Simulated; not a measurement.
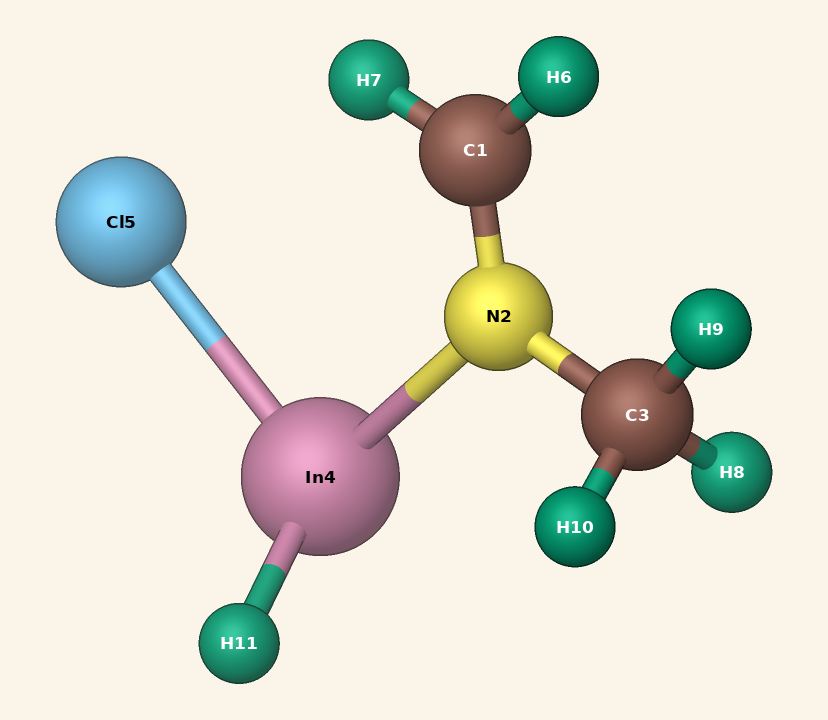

Atoms carry their numbers in the input. Charge 0, doublet. The computed structure is the end point of a PBE0-D4/def2-TZVP optimisation.

Give these bond angles: N2–C1–H6, N2–C1–H7, C1–N2–C3, C1–N2–In4, C3–N2–In4, N2–C3–H8, N2–C3–H9, N2–C3–H10, N2–In4–Cl5, N2–In4–H11, Cl5–In4–H11.

```json
{"angle": "N2–C1–H6", "degrees": "121.5"}
{"angle": "N2–C1–H7", "degrees": "118.7"}
{"angle": "C1–N2–C3", "degrees": "120.3"}
{"angle": "C1–N2–In4", "degrees": "121.6"}
{"angle": "C3–N2–In4", "degrees": "118.1"}
{"angle": "N2–C3–H8", "degrees": "109.2"}
{"angle": "N2–C3–H9", "degrees": "112.3"}
{"angle": "N2–C3–H10", "degrees": "108.9"}
{"angle": "N2–In4–Cl5", "degrees": "91.7"}
{"angle": "N2–In4–H11", "degrees": "96.7"}
{"angle": "Cl5–In4–H11", "degrees": "114.5"}
```

A run of the PBE0-D4/def2-TZVP relaxation behind this (11 atoms in its input) took 3.3 min of wall time on one NVIDIA H100 GPU, with 2 threads of AMD EPYC 7R13. The host and GPU were shared with other jobs. The program was a development build.
